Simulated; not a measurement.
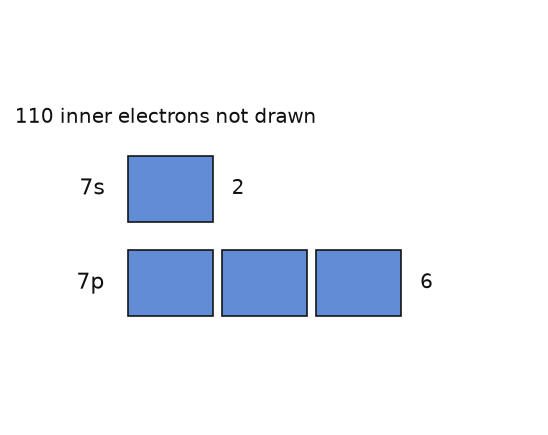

Fig. 1: The outer shells as the input fills them: a box for each of the 2l + 1 orbitals, shaded by the share of the shell that is filled, with the electron count at the right.

**Atomic calculation, with input and output: Og**

Atomic oganesson (Og) in the configuration [Rn] 5f14 6d10 7s2 7p6. Computed at this level: Dirac Kohn-Sham, Wu-Cohen GGA, spin-unpolarised, spherical densities, point nucleus (the in-house radial solver).

### Input file
```
Z 118
configuration [Rn] 5f14 6d10 7s2 7p6
relativity Dirac
functional wc,pbe
spin unpolarised
j_filling energy
nucleus point
c 137.035999084
```

Energies in input and log are in hartree, lengths in bohr.

Hardware: 1 CPU thread, shared host.

### Log
```
1s1/2   1   2.0000       -8262.85830205
2s1/2   1   2.0000       -1728.77219685
2p1/2   1   2.0000       -1674.13719357
2p3/2   1   4.0000       -1124.32725903
3s1/2   1   2.0000        -468.75258856
3p1/2   1   2.0000        -445.34758768
3p3/2   1   4.0000        -310.88235399
3d3/2   1   4.0000        -280.29881092
3d5/2   1   6.0000        -259.39065303
4s1/2   1   2.0000        -137.95226696
4p1/2   1   2.0000        -126.99575698
4p3/2   1   4.0000         -87.98013261
4d3/2   1   4.0000         -72.91448070
4d5/2   1   6.0000         -67.12365122
4f5/2   1   6.0000         -47.44252832
4f7/2   1   8.0000         -45.70974022
5s1/2   1   2.0000         -38.16789883
5p1/2   1   2.0000         -33.27694105
5p3/2   1   4.0000         -21.65504510
5d3/2   1   4.0000         -15.12942517
5d5/2   1   6.0000         -13.58369058
5f5/2   1   6.0000          -5.75102054
5f7/2   1   8.0000          -5.39189727
6s1/2   1   2.0000          -8.18412654
6p1/2   1   2.0000          -6.31637032
6p3/2   1   4.0000          -3.53740660
6d3/2   1   4.0000          -1.43090755
6d5/2   1   6.0000          -1.17615132
7s1/2   1   2.0000          -1.02102109
7p1/2   1   2.0000          -0.54233697
7p3/2   1   4.0000          -0.20204169
Etot -55194.75555014015
Ekin 88792.60722979176
Encl -162324.71153507417
Eh 19126.84504382782
Exc -789.4962886855662
err 2.8821812077173065e-09
it 15
```

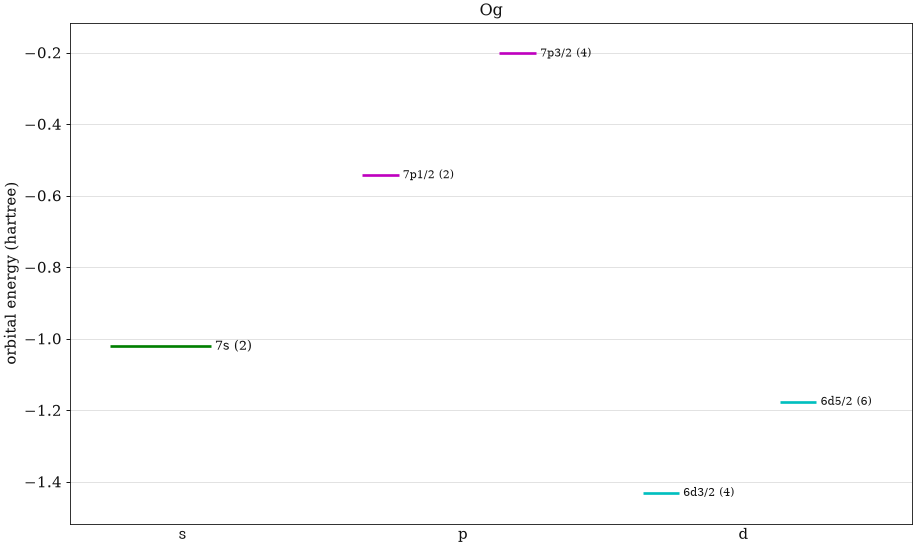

Fig. 2: The outer levels are drawn by angular momentum (occupations in brackets, the lower j at the left of each column). The highest occupied level is 7p3/2 at −0.202 hartree. The highest 3 occupied levels, from the top down, are 7p3/2 (−0.202 hartree), 7p1/2 (−0.542 hartree), 7s (−1.02 hartree). Spin-orbit splittings: 7p 0.340 hartree, 6d 0.255 hartree.

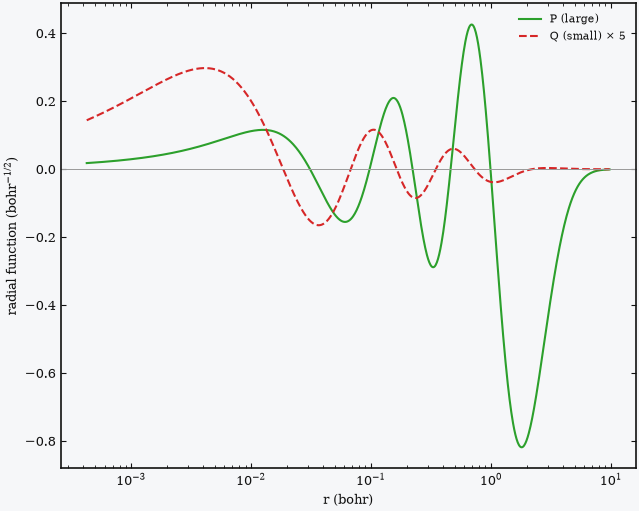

Fig. 3: The large and small radial components of one occupied spinor. It is 7p1/2. The spinor has κ = 1: the large component has l = 1 and 5 radial nodes (r = 0.0311, 0.0974, 0.223, 0.462 and 0.993 bohr), the small one has l = 0. The small component carries 0.017 % of the norm; ⟨r⟩ = 2.09 bohr and the eigenvalue is −14.8 eV. The nodes of P give n − l − 1 and its extent picks the shell; Q has as many nodes as P for κ < 0 and one more for κ > 0.

### Key numbers

```
                       quantity                 value
                        outcome             converged
                   total energy   −55194.7556 hartree
                 kinetic energy    88792.6072 hartree
        electron–nucleus energy  −162324.7115 hartree
                 Hartree energy    19126.8450 hartree
    exchange–correlation energy   −789.496289 hartree
radius at density 0.001 e/bohr³             4.85 bohr
                 SCF iterations                    15
```

The run behind this needed 0.26 s (wall time) on one thread (processor not recorded).
